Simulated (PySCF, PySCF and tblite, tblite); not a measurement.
# C5H11NSe: a path driven as ring inversion, and NMR exchange, part 3 of 4

PySCF and tblite. Atoms count from 0. Earlier steps stand in the parts before.

### Step 17. Single-point energy, minimum 4: revPBE/pcSseg-1

Job settings and geometry (Å):

```
{"job": {"kind": "sp", "xc": "revPBE", "basis": "pcSseg-1", "pop": false}, "charge": 0, "multiplicity": 1}
C      1.703960    -0.003567     0.720028
N      0.810391    -0.430715    -0.336532
C      0.222817     0.665956    -1.072056
C     -0.562571     1.687071    -0.240238
Se    -1.701861     0.798684     1.115924
C     -1.598357    -0.967214     0.254922
C     -0.155694    -1.442921     0.077164
H      2.274993    -0.866099     1.063115
H      1.192558     0.441870     1.584801
H      2.401028     0.726833     0.310953
H      1.034231     1.200277    -1.579368
H     -0.419340     0.236150    -1.844535
H     -1.205633     2.291385    -0.881801
H      0.107749     2.346526     0.311987
H     -2.117043    -0.877259    -0.701482
H     -2.155284    -1.654419     0.891981
H      0.195497    -1.885091     1.011141
H     -0.158692    -2.233842    -0.687436
```

Output:

```text
coarse grid: 65544 points
cycle   1  E = -2652.7925841722  dE = -4.578e-01  |g| = 9.263e-01  |ddm| = 3.957e+00
cycle   2  E = -2652.6793223291  dE =  1.133e-01  |g| = 9.978e-01  |ddm| = 1.560e+00
cycle   3  E = -2652.8386255123  dE = -1.593e-01  |g| = 3.590e-01  |ddm| = 1.381e+00
cycle   4  E = -2652.8727425173  dE = -3.412e-02  |g| = 6.883e-02  |ddm| = 4.807e-01
cycle   5  E = -2652.8738039735  dE = -1.061e-03  |g| = 2.436e-02  |ddm| = 7.923e-02
cycle   6  E = -2652.8739426594  dE = -1.387e-04  |g| = 3.183e-03  |ddm| = 2.387e-02
cycle   7  E = -2652.8739444124  dE = -1.753e-06  |g| = 1.831e-03  |ddm| = 6.064e-03
final grid: 139200 points
cycle   8  E = -2652.8739329859  dE =  1.793e-06  |g| = 3.671e-03  |ddm| = 6.810e-03
cycle   9  E = -2652.8739240451  dE =  8.941e-06  |g| = 7.385e-03  |ddm| = 1.108e-02
cycle  10  E = -2652.8739359186  dE = -1.187e-05  |g| = 1.989e-04  |ddm| = 7.331e-03
cycle  11  E = -2652.8739359290  dE = -1.049e-08  |g| = 4.902e-05  |ddm| = 2.772e-04
cycle  12  E = -2652.8739359296  dE = -5.421e-10  |g| = 1.641e-05  |ddm| = 6.643e-05
converged SCF energy = -2652.8739359296
```

It took 29 s on 1 thread of Intel Xeon Platinum 8488C, shared host; peak memory 0.52 GiB.

This run: HOMO -4.39 eV, LUMO -0.36 eV; dipole 0.89 D.

**Single-point energy, saddle of leg 5: revPBE/pcSseg-1**

Job settings and geometry (Å):

```
{"job": {"kind": "sp", "xc": "revPBE", "basis": "pcSseg-1", "pop": false}, "charge": 0, "multiplicity": 1}
C      1.547587    -0.023280     0.850089
N      0.835358    -0.406861    -0.349284
C      0.344279     0.705875    -1.131452
C     -0.504733     1.732324    -0.382150
Se    -1.789370     0.901979     0.881373
C     -1.504628    -1.030109     0.506629
C     -0.165595    -1.429521    -0.148721
H      2.044658    -0.905289     1.253650
H      0.906043     0.401472     1.634725
H      2.307158     0.710565     0.583688
H      1.211256     1.230449    -1.550925
H     -0.228674     0.287302    -1.963258
H     -1.079132     2.338486    -1.083179
H      0.119847     2.387616     0.226767
H     -2.340627    -1.337322    -0.122882
H     -1.620993    -1.497461     1.485292
H      0.297350    -2.218926     0.448349
H     -0.379783    -1.847298    -1.138711
```

Output:

```text
coarse grid: 65544 points
cycle   1  E = -2652.7921996159  dE = -4.712e-01  |g| = 9.221e-01  |ddm| = 3.943e+00
cycle   2  E = -2652.6881472257  dE =  1.041e-01  |g| = 9.762e-01  |ddm| = 1.501e+00
cycle   3  E = -2652.8372965201  dE = -1.491e-01  |g| = 3.548e-01  |ddm| = 1.334e+00
cycle   4  E = -2652.8706329885  dE = -3.334e-02  |g| = 6.485e-02  |ddm| = 4.774e-01
cycle   5  E = -2652.8715817253  dE = -9.487e-04  |g| = 2.272e-02  |ddm| = 7.511e-02
cycle   6  E = -2652.8717006856  dE = -1.190e-04  |g| = 2.759e-03  |ddm| = 2.044e-02
cycle   7  E = -2652.8717023218  dE = -1.636e-06  |g| = 1.296e-03  |ddm| = 5.368e-03
final grid: 139200 points
cycle   8  E = -2652.8717640951  dE =  9.023e-07  |g| = 2.476e-03  |ddm| = 5.572e-03
cycle   9  E = -2652.8717586874  dE =  5.408e-06  |g| = 5.138e-03  |ddm| = 8.327e-03
cycle  10  E = -2652.8717657056  dE = -7.018e-06  |g| = 2.940e-04  |ddm| = 5.547e-03
cycle  11  E = -2652.8717657306  dE = -2.497e-08  |g| = 4.617e-05  |ddm| = 4.485e-04
cycle  12  E = -2652.8717657311  dE = -4.507e-10  |g| = 1.513e-05  |ddm| = 5.750e-05
converged SCF energy = -2652.8717657311
```

Run time: 29 s. Hardware: 1 thread of Intel Xeon Platinum 8488C, shared host; peak memory 0.52 GiB.

In short: HOMO -4.49 eV, LUMO -0.25 eV; dipole 1.01 D.

### Step 18. Kinetics and line shapes

Job settings and geometry (Å):

```
{"job": {"smiles": "CN1CC[Se]CC1", "charge": 0, "mult": 1, "motion": "ring", "what": "6-membered ring", "atoms": [1, 2, 3, 4, 5, 6], "ring": [1, 2, 3, 4, 5, 6], "study": "path", "level": {"kind": "nmr", "xc": "revPBE", "basis": "pcSseg-1"}, "fields": [90, 250, 700], "first": 3, "seed": 747, "kind": "path"}, "charge": 0, "multiplicity": 1}
C      2.030829    -0.416803    -0.266197
N      0.599034    -0.211647    -0.327447
C      0.260541     1.191533    -0.164425
C     -1.168161     1.486232    -0.584283
Se    -2.449281     0.609409     0.617098
C     -1.583183    -1.132195     0.352060
C     -0.094548    -1.047820     0.636822
H      2.248253    -1.467343    -0.454019
H      2.462008    -0.137014     0.707742
H      2.509452     0.178607    -1.042476
H      0.415125     1.526327     0.878873
H      0.930011     1.772631    -0.806352
H     -1.358017     1.110428    -1.590804
H     -1.370190     2.556633    -0.546197
H     -1.759996    -1.427921    -0.683123
H     -2.067110    -1.839474     1.025540
H      0.063436    -0.688373     1.671331
H      0.323036    -2.056892     0.564203
```

Output:

```text
stationary points (kcal/mol above the start)
  n  kind          group   xTB      DFT    lowest mode
  0  minimum      Cs       0.00     0.00     101.5
  1  saddle       C1       7.70     9.59    -142.7
  2  intermediate C1       3.87     8.09      69.2
  3  intermediate C1       3.87     8.03      69.3
  4  saddle       C1       5.50     6.90     -68.8
  5  intermediate C1       3.00     5.53      80.2
  6  intermediate C1       4.76     6.53      77.9
  7  saddle       C1       6.58     8.28    -122.1
  8  minimum      Cs       0.01     1.30     102.1

GFN2-xTB energies: T/K, barrier G, reaction G (kcal/mol), k forward, k back (1/s)
 150.00     7.58     0.19         53       99.4
 200.00     7.61     0.20   3.56e+04   5.84e+04
 250.00     7.66     0.21   1.71e+06    2.6e+06
 298.15     7.74     0.22   2.03e+07   2.94e+07
 350.00     7.83     0.23   1.34e+08   1.87e+08
 400.00     7.95     0.24   5.11e+08   6.93e+08
 500.00     8.22     0.26   3.26e+09   4.24e+09

revPBE/pcSseg-1 + D3(BJ) energies: T/K, barrier G, reaction G (kcal/mol), k forward, k back (1/s)
 150.00     9.47     1.48     0.0954       13.5
 200.00     9.50     1.48        320   1.34e+04
 250.00     9.55     1.50   4.05e+04   8.23e+05
 298.15     9.63     1.51   9.02e+05   1.15e+07
 350.00     9.73     1.52    9.6e+06   8.53e+07
 400.00     9.84     1.53   5.18e+07   3.55e+08
 500.00    10.11     1.55   5.34e+08   2.53e+09
```

Barriers by level (kcal/mol; entropies in cal/(mol K)). Zero-point and thermal terms come from xTB in every row. ΔG‡ leaves symmetry out; the rate counts equivalent paths (a factor of 2) and all 3 saddles; effective ΔG‡, where given, is the barrier that would give that rate by Eyring's equation alone:

```csv
level,ΔE‡,with zero-point,ΔH‡,ΔS‡,ΔG‡ (298 K),ΔE of reaction,k at 298 K (1/s),effective ΔG‡
GFN2-xTB,7.70,7.62,7.36,-1.3,7.74,0.01,2e+07,7.48
revPBE/pcSseg-1 + D3(BJ),9.59,9.52,9.25,-1.3,9.63,1.30,9e+05,9.33
```

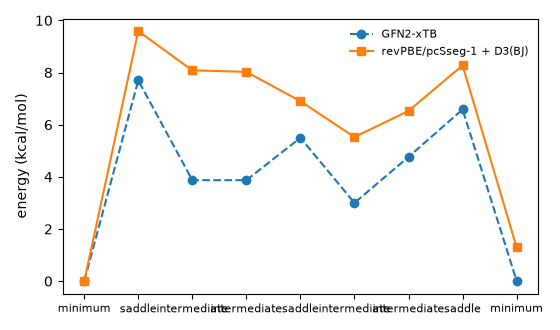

The xTB stationary points, at both levels.

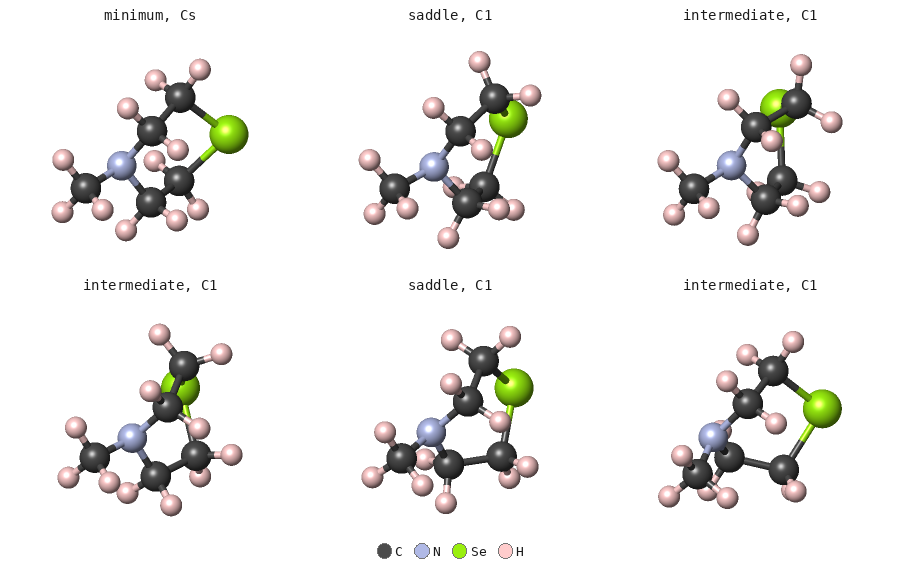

The stationary points in order.

Sites that the driver pairs across this motion, and where their lines would merge (no couplings; faster rotations, inversion at nitrogen or exchange between molecules can average them sooner):

```csv
nucleus,sites: shielding (ppm),proton frequency (MHz),spread (Hz),coalescence (K),lines at 298 K
⁷⁷Se,Se4: 1494; Se4 (end): 1451,700,5722,not given,–
¹³C,"C3, C5: 148.0; C3, C5 (end): 161.7",700,2419,not given,–
¹³C,C0: 131.8; C0 (end): 142.7,700,1920,not given,–
¹⁵N,N1: 197.1; N1 (end): 223.8,700,1896,not given,–
¹H,"H12, H14: 28.59; H12, H14 (end): 30.41",700,1274,not given,–
¹H,"H13, H15: 29.51; H13, H15 (end): 28.28",700,861,not given,–
¹H,"H10, H16: 29.44; H10, H16 (end): 28.33",700,774,not given,–
¹³C,"C2, C6: 119.6; C2, C6 (end): 123.3",700,645,not given,–
```

A dash: the driver gave no coalescence for this row (it judged the minor form too scarce).

Rows that set an atom against itself at the end compare its shielding in the two forms.

### Step 19. Shieldings, start: PBE0/6-311G**

Job settings and geometry (Å):

```
{"job": {"kind": "nmr", "xc": "PBE0", "basis": "6-311G**", "pop": false}, "charge": 0, "multiplicity": 1}
C      2.030829    -0.416803    -0.266197
N      0.599034    -0.211647    -0.327447
C      0.260541     1.191533    -0.164425
C     -1.168161     1.486232    -0.584283
Se    -2.449281     0.609409     0.617098
C     -1.583183    -1.132195     0.352060
C     -0.094548    -1.047820     0.636822
H      2.248253    -1.467343    -0.454019
H      2.462008    -0.137014     0.707742
H      2.509452     0.178607    -1.042476
H      0.415125     1.526327     0.878873
H      0.930011     1.772631    -0.806352
H     -1.358017     1.110428    -1.590804
H     -1.370190     2.556633    -0.546197
H     -1.759996    -1.427921    -0.683123
H     -2.067110    -1.839474     1.025540
H      0.063436    -0.688373     1.671331
H      0.323036    -2.056892     0.564203
```

Output:

```text
coarse grid: 65544 points
cycle   1  E = -2652.8363940413  dE = -2.081e+00  |g| = 1.692e+00  |ddm| = 3.359e+00
cycle   2  E = -2652.8384976365  dE = -2.104e-03  |g| = 7.346e-01  |ddm| = 7.180e-01
cycle   3  E = -2652.8601466453  dE = -2.165e-02  |g| = 4.114e-01  |ddm| = 6.317e-01
cycle   4  E = -2652.8837841256  dE = -2.364e-02  |g| = 8.616e-02  |ddm| = 3.614e-01
cycle   5  E = -2652.8856769687  dE = -1.893e-03  |g| = 9.112e-03  |ddm| = 8.503e-02
cycle   6  E = -2652.8856926791  dE = -1.571e-05  |g| = 2.442e-03  |ddm| = 1.085e-02
cycle   7  E = -2652.8856943898  dE = -1.711e-06  |g| = 4.728e-04  |ddm| = 3.398e-03
final grid: 139200 points
cycle   8  E = -2652.8856165248  dE = -1.630e-07  |g| = 6.119e-04  |ddm| = 3.261e-03
cycle   9  E = -2652.8856164582  dE =  6.667e-08  |g| = 8.414e-04  |ddm| = 1.117e-03
cycle  10  E = -2652.8856166097  dE = -1.516e-07  |g| = 7.373e-05  |ddm| = 6.450e-04
cycle  11  E = -2652.8856166107  dE = -9.632e-10  |g| = 1.066e-05  |ddm| = 8.139e-05
converged SCF energy = -2652.8856166107

GIAO shielding tensors (ppm)
atom      isotropic    diamagn.    paramagn.     s11        s22        s33       span
  0 C      141.070     244.607    -103.537    109.437    123.732    190.042     80.605
  1 N      209.274     314.804    -105.530    197.038    208.990    221.795     24.757
  2 C      128.839     245.076    -116.237    111.905    124.951    149.661     37.756
  3 C      156.946     244.727     -87.781    150.559    154.143    166.137     15.577
  4 Se    1602.122    2996.307   -1394.185   1185.057   1741.473   1879.835    694.778
  5 C      156.941     244.729     -87.788    150.550    154.142    166.131     15.581
  6 C      128.833     245.080    -116.247    111.898    124.969    149.632     37.734
  7 H       29.690      30.158      -0.468     25.380     27.089     36.601     11.221
  8 H       29.880      29.559       0.321     26.497     26.840     36.304      9.807
  9 H       29.691      30.158      -0.467     25.381     27.089     36.601     11.220
 10 H       29.591      30.509      -0.918     25.500     29.336     33.937      8.437
 11 H       28.938      31.287      -2.350     23.610     29.207     33.995     10.384
 12 H       28.977      29.271      -0.294     23.355     27.594     35.983     12.628
 13 H       29.794      29.006       0.788     24.047     27.564     37.772     13.725
 14 H       28.978      29.272      -0.294     23.359     27.594     35.982     12.623
 15 H       29.794      29.008       0.786     24.047     27.564     37.772     13.725
 16 H       29.591      30.511      -0.920     25.502     29.338     33.935      8.433
 17 H       28.938      31.290      -2.352     23.611     29.209     33.994     10.384
```

It took 34 s on 1 thread of Intel Xeon Platinum 8488C, shared host; peak memory 0.98 GiB.

Key values: HOMO -5.95 eV, LUMO 0.48 eV; dipole 1.86 D.

### Step 20. Single-point energy, saddle of leg 1: PBE0/6-311G**

Job settings and geometry (Å):

```
{"job": {"kind": "sp", "xc": "PBE0", "basis": "6-311G**", "pop": false}, "charge": 0, "multiplicity": 1}
C      1.977608    -0.387316    -0.419699
N      0.548502    -0.182107    -0.324971
C      0.194642     1.189037     0.011857
C     -1.059427     1.592843    -0.733697
Se    -2.492005     0.248991    -0.511926
C     -1.580647    -1.174011     0.529030
C     -0.054663    -1.111300     0.609761
H      2.169412    -1.407565    -0.749304
H      2.498600    -0.224736     0.536823
H      2.386324     0.295094    -1.162968
H      0.055404     1.311985     1.098702
H      1.001704     1.859873    -0.296142
H     -0.860298     1.645815    -1.804051
H     -1.446436     2.550438    -0.383560
H     -1.903730    -2.092647     0.038579
H     -2.018785    -1.146307     1.527927
H      0.244160    -0.861894     1.646967
H      0.339634    -2.106194     0.386673
```

Output:

```text
coarse grid: 65544 points
cycle   1  E = -2652.8212696739  dE = -2.106e+00  |g| = 1.691e+00  |ddm| = 3.360e+00
cycle   2  E = -2652.8257281111  dE = -4.458e-03  |g| = 7.233e-01  |ddm| = 7.521e-01
cycle   3  E = -2652.8476322301  dE = -2.190e-02  |g| = 3.965e-01  |ddm| = 6.304e-01
cycle   4  E = -2652.8688799189  dE = -2.125e-02  |g| = 8.336e-02  |ddm| = 3.486e-01
cycle   5  E = -2652.8705743172  dE = -1.694e-03  |g| = 8.918e-03  |ddm| = 8.314e-02
cycle   6  E = -2652.8705886758  dE = -1.436e-05  |g| = 2.556e-03  |ddm| = 1.057e-02
cycle   7  E = -2652.8705904620  dE = -1.786e-06  |g| = 6.513e-04  |ddm| = 3.504e-03
final grid: 139200 points
cycle   8  E = -2652.8706482812  dE = -5.295e-09  |g| = 8.834e-04  |ddm| = 2.663e-03
cycle   9  E = -2652.8706480759  dE =  2.052e-07  |g| = 1.324e-03  |ddm| = 1.809e-03
cycle  10  E = -2652.8706484617  dE = -3.858e-07  |g| = 5.632e-05  |ddm| = 1.034e-03
cycle  11  E = -2652.8706484623  dE = -5.452e-10  |g| = 8.612e-06  |ddm| = 5.125e-05
converged SCF energy = -2652.8706484623
```

It took 17 s on 1 thread of Intel Xeon Platinum 8488C, shared host; peak memory 0.78 GiB.

In short: HOMO -5.64 eV, LUMO 0.72 eV; dipole 2.39 D.

### Step 21. Shieldings, end: PBE0/6-311G**

Job settings and geometry (Å):

```
{"job": {"kind": "nmr", "xc": "PBE0", "basis": "6-311G**", "pop": false}, "charge": 0, "multiplicity": 1}
C      1.585648    -0.159718     0.805093
N      0.813293    -0.411176    -0.390863
C      0.401759     0.780856    -1.099108
C     -0.660646     1.639535    -0.413430
Se    -2.343209     0.635143    -0.205311
C     -1.444789    -0.909040     0.626401
C     -0.258195    -1.367773    -0.221078
H      1.959516    -1.111006     1.182974
H      1.030821     0.337302     1.613239
H      2.438413     0.465659     0.542173
H      1.294321     1.393411    -1.264274
H      0.023138     0.464476    -2.077156
H     -0.893964     2.516155    -1.017584
H     -0.342736     1.964228     0.578806
H     -2.191090    -1.699909     0.701190
H     -1.137096    -0.612867     1.630756
H      0.169199    -2.267744     0.233430
H     -0.619565    -1.633098    -1.220603
```

Output:

```text
coarse grid: 65544 points
cycle   1  E = -2652.8322555299  dE = -2.092e+00  |g| = 1.693e+00  |ddm| = 3.362e+00
cycle   2  E = -2652.8374565509  dE = -5.201e-03  |g| = 7.278e-01  |ddm| = 7.482e-01
cycle   3  E = -2652.8597933930  dE = -2.234e-02  |g| = 3.970e-01  |ddm| = 6.206e-01
cycle   4  E = -2652.8806162087  dE = -2.082e-02  |g| = 7.757e-02  |ddm| = 3.471e-01
cycle   5  E = -2652.8821933085  dE = -1.577e-03  |g| = 7.864e-03  |ddm| = 8.192e-02
cycle   6  E = -2652.8822053199  dE = -1.201e-05  |g| = 2.185e-03  |ddm| = 9.084e-03
cycle   7  E = -2652.8822065645  dE = -1.245e-06  |g| = 5.382e-04  |ddm| = 2.916e-03
final grid: 139200 points
cycle   8  E = -2652.8823341024  dE = -3.873e-07  |g| = 6.700e-04  |ddm| = 4.536e-03
cycle   9  E = -2652.8823340149  dE =  8.748e-08  |g| = 9.337e-04  |ddm| = 1.518e-03
cycle  10  E = -2652.8823342048  dE = -1.899e-07  |g| = 6.492e-05  |ddm| = 8.067e-04
cycle  11  E = -2652.8823342058  dE = -9.841e-10  |g| = 1.941e-05  |ddm| = 9.101e-05
converged SCF energy = -2652.8823342058

GIAO shielding tensors (ppm)
atom      isotropic    diamagn.    paramagn.     s11        s22        s33       span
  0 C      151.229     246.758     -95.529    124.545    139.848    189.294     64.749
  1 N      234.959     316.265     -81.306    194.295    254.459    256.122     61.828
  2 C      132.491     243.566    -111.075    121.258    126.506    149.708     28.450
  3 C      169.007     246.554     -77.547    159.172    167.306    180.543     21.371
  4 Se    1567.521    2996.031   -1428.510   1181.317   1648.434   1872.813    691.496
  5 C      169.004     246.543     -77.539    159.156    167.256    180.599     21.443
  6 C      132.569     243.544    -110.975    121.264    126.625    149.818     28.554
  7 H       29.732      30.267      -0.535     25.712     26.952     36.533     10.821
  8 H       28.961      30.783      -1.821     24.483     28.289     34.113      9.630
  9 H       29.738      30.276      -0.538     25.728     26.959     36.528     10.801
 10 H       28.716      30.567      -1.852     23.556     27.974     34.617     11.062
 11 H       28.439      30.221      -1.782     23.963     27.809     33.545      9.582
 12 H       30.567      29.540       1.027     25.036     27.824     38.841     13.805
 13 H       28.733      29.933      -1.199     24.157     27.401     34.641     10.483
 14 H       30.564      29.532       1.032     25.034     27.821     38.838     13.804
 15 H       28.728      29.925      -1.197     24.143     27.397     34.645     10.502
 16 H       28.718      30.559      -1.841     23.558     27.975     34.619     11.061
 17 H       28.440      30.215      -1.775     23.951     27.811     33.557      9.605
```

Wall time 34 s (1 thread of Intel Xeon Platinum 8488C, shared host); peak memory 1 GiB.

This run: HOMO -5.69 eV, LUMO 0.45 eV; dipole 1.54 D.

### Step 22. Single-point energy, minimum 1: PBE0/6-311G**

Job settings and geometry (Å):

```
{"job": {"kind": "sp", "xc": "PBE0", "basis": "6-311G**", "pop": false}, "charge": 0, "multiplicity": 1}
C      2.011958    -0.373076    -0.388846
N      0.578945    -0.202458    -0.337645
C      0.161995     1.143287     0.024236
C     -1.125954     1.499547    -0.715964
Se    -2.167151    -0.135134    -1.070483
C     -1.553549    -0.999967     0.576535
C     -0.046694    -1.208865     0.500325
H      2.234689    -1.381357    -0.735898
H      2.496032    -0.226824     0.589803
H      2.432973     0.336247    -1.099570
H      0.026293     1.244022     1.113165
H      0.941783     1.848675    -0.272471
H     -0.914402     1.930526    -1.694087
H     -1.745349     2.194045    -0.145198
H     -2.086468    -1.943830     0.683562
H     -1.839162    -0.339360     1.397980
H      0.374767    -1.209049     1.524779
H      0.166604    -2.179301     0.044209
```

Output:

```text
coarse grid: 65544 points
cycle   1  E = -2652.8207563777  dE = -2.067e+00  |g| = 1.693e+00  |ddm| = 3.377e+00
cycle   2  E = -2652.8230649467  dE = -2.309e-03  |g| = 7.346e-01  |ddm| = 8.474e-01
cycle   3  E = -2652.8467844063  dE = -2.372e-02  |g| = 4.067e-01  |ddm| = 7.153e-01
cycle   4  E = -2652.8703813358  dE = -2.360e-02  |g| = 9.022e-02  |ddm| = 3.869e-01
cycle   5  E = -2652.8722869933  dE = -1.906e-03  |g| = 8.827e-03  |ddm| = 9.185e-02
cycle   6  E = -2652.8723009420  dE = -1.395e-05  |g| = 2.758e-03  |ddm| = 1.086e-02
cycle   7  E = -2652.8723030424  dE = -2.100e-06  |g| = 6.146e-04  |ddm| = 3.864e-03
final grid: 139200 points
cycle   8  E = -2652.8724066792  dE = -1.426e-07  |g| = 7.842e-04  |ddm| = 4.023e-03
cycle   9  E = -2652.8724065214  dE =  1.577e-07  |g| = 1.168e-03  |ddm| = 2.005e-03
cycle  10  E = -2652.8724068273  dE = -3.059e-07  |g| = 7.257e-05  |ddm| = 1.105e-03
cycle  11  E = -2652.8724068284  dE = -1.143e-09  |g| = 1.048e-05  |ddm| = 8.886e-05
cycle  12  E = -2652.8724068285  dE = -1.091e-11  |g| = 7.368e-06  |ddm| = 1.657e-05
converged SCF energy = -2652.8724068285
```

It took 18 s on 1 thread of Intel Xeon Platinum 8488C, shared host; peak memory 0.79 GiB.

Key values: HOMO -5.47 eV, LUMO 0.57 eV; dipole 2.30 D.

Single-point energy, minimum 2: PBE0/6-311G**:

Job settings and geometry (Å):

```
{"job": {"kind": "sp", "xc": "PBE0", "basis": "6-311G**", "pop": false}, "charge": 0, "multiplicity": 1}
C      1.978953    -0.554587    -0.331871
N      0.573176    -0.224370    -0.332889
C      0.365592     1.212112    -0.334777
C     -1.118330     1.552868    -0.295503
Se    -2.133395     0.109761    -1.146148
C     -1.588545    -1.210096     0.211680
C     -0.185576    -0.882595     0.719276
H      2.095021    -1.633580    -0.420596
H      2.498474    -0.213709     0.577861
H      2.451198    -0.085424    -1.194279
H      0.875581     1.700861     0.518652
H      0.805985     1.595476    -1.259060
H     -1.333339     2.478509    -0.827822
H     -1.496119     1.637941     0.725626
H     -1.610627    -2.175749    -0.292674
H     -2.324625    -1.209914     1.017869
H     -0.234485    -0.262936     1.629226
H      0.314791    -1.815870     0.988535
```

Output:

```text
coarse grid: 65544 points
cycle   1  E = -2652.8210033684  dE = -2.067e+00  |g| = 1.693e+00  |ddm| = 3.377e+00
cycle   2  E = -2652.8233104421  dE = -2.307e-03  |g| = 7.345e-01  |ddm| = 8.467e-01
cycle   3  E = -2652.8470200682  dE = -2.371e-02  |g| = 4.067e-01  |ddm| = 7.148e-01
cycle   4  E = -2652.8706111593  dE = -2.359e-02  |g| = 9.019e-02  |ddm| = 3.868e-01
cycle   5  E = -2652.8725154371  dE = -1.904e-03  |g| = 8.831e-03  |ddm| = 9.181e-02
cycle   6  E = -2652.8725293928  dE = -1.396e-05  |g| = 2.760e-03  |ddm| = 1.086e-02
cycle   7  E = -2652.8725314952  dE = -2.102e-06  |g| = 6.171e-04  |ddm| = 3.865e-03
final grid: 139200 points
cycle   8  E = -2652.8725117323  dE = -1.798e-08  |g| = 8.072e-04  |ddm| = 2.358e-03
cycle   9  E = -2652.8725115626  dE =  1.697e-07  |g| = 1.206e-03  |ddm| = 2.035e-03
cycle  10  E = -2652.8725118893  dE = -3.267e-07  |g| = 7.489e-05  |ddm| = 1.133e-03
cycle  11  E = -2652.8725118905  dE = -1.203e-09  |g| = 9.748e-06  |ddm| = 9.093e-05
cycle  12  E = -2652.8725118905  dE = -1.228e-11  |g| = 5.172e-06  |ddm| = 1.342e-05
converged SCF energy = -2652.8725118905
```

Wall time 19 s (1 thread of Intel Xeon Platinum 8488C, shared host); peak memory 0.79 GiB.

Key values: HOMO -5.48 eV, LUMO 0.58 eV; dipole 2.30 D.

(Part 3 of 4 ends here.)
